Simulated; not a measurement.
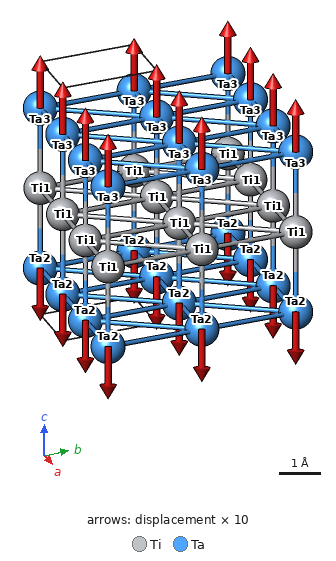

This is a relaxation of solid Ta$_{2}$Ti (a generated structure, set up in P6/mmm) (coarse preliminary run). The starting structure is drawn; red arrows show the displacements (the part carried along by the change of the cell is left out), 10 times their true length.

A ball-and-stick model of the cell of the calculation, repeated 3 × 2 × 1 with one cell outlined, seen slightly off an axis.

All numbers below come from DFT PBE, scalar-relativistic, plane waves, PAW. Settings: plane-wave cutoff 420 eV; k-point mesh 6 × 6 × 4; occupations gaussian; smearing width 0.1 eV; no spin polarisation; cell and atoms relaxed; force threshold 0.04 eV/Å; at most 70 steps.

**Atoms of which element are displaced furthest, and by how much?**

Tantalum: up to 0.13 Å, against 0.00 Å for titanium.

**What happened in the run?**

The largest moves relative to the cell, 0.13 Å, are those of Ta2 and Ta3. Ta2 goes along −c. Ti stays in place. Cell: a = b 3.044 → 2.857 Å (−6.2 %), c 6.381 → 8.199 Å (+28.5 %). Volume +13.2 %. Some distances before and after: Ti1–Ta2 2.020 → 2.730 Å, Ta2–Ta3 2.341 → 2.739 Å, Ti1–Ti1 3.044 → 2.857 Å, Ta2–Ta2 3.044 → 2.857 Å. The space group stays P6/mmm (No. 191). Over 9 accepted moves (11 points after the start) the energy falls by 3.915 eV per cell of the calculation. Largest force component: 2.3 eV/Å at the start, 0.00091 eV/Å at the end. Pressure: 35.21 GPa at the start and −0.08 GPa at the end. At 2 points the geometry stayed and the basis and grid were re-selected for the new cell (energy shift of 59.3 meV per cell of the calculation at most each time). The run took 22 s on 1 thread of Intel(R) Xeon(R) Processor @ 2.70GHz, with other jobs on the host, peak memory 0.38 GiB.
